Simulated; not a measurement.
# Layer-resolved density of states of Cs/Ag(111)

The density of states of Cs/Ag(111), projected onto the atoms of each layer (PBE, 6 × 6 k-points in the plane). Symbols along the top name the layers, the dashed line is the Fermi level. The brightest or darkest 1 % of values share one colour.

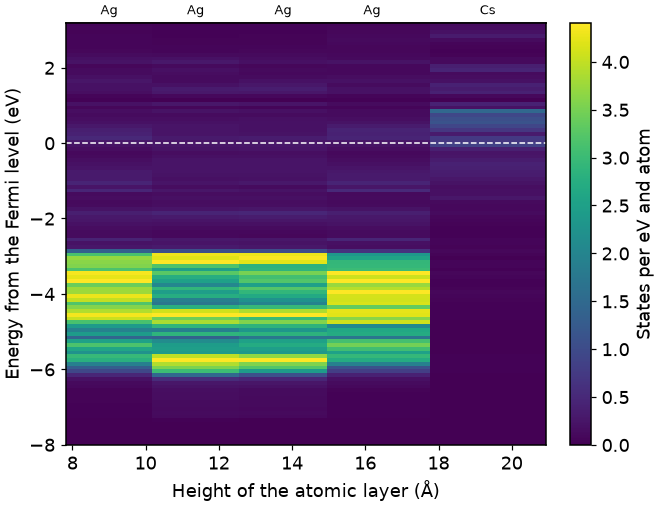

Within 1 eV of the Fermi level the Cs layer at 19.3 Å (one atom a cell, where full layers have four) has the most states, 0.60 per eV and atom, and the Ag layers at 11.4 and 13.8 Å the fewest, 0.21. There is one Cs atom to 29.0 Å² of surface. Cs sits on the upper face alone, in fcc hollows; whether it would rather sit elsewhere isn't told here. The lower face is bare. Only some of the empty bands were computed, so the map stops below the last of them and may lack states near its top.

The run (relaxation of atoms and DOS, PBE, CsAg16, 17 atoms, k-mesh 6×6×1, cutoff 420 eV) took 2.8 min on 4 threads of Arm Neoverse V2, shared host.
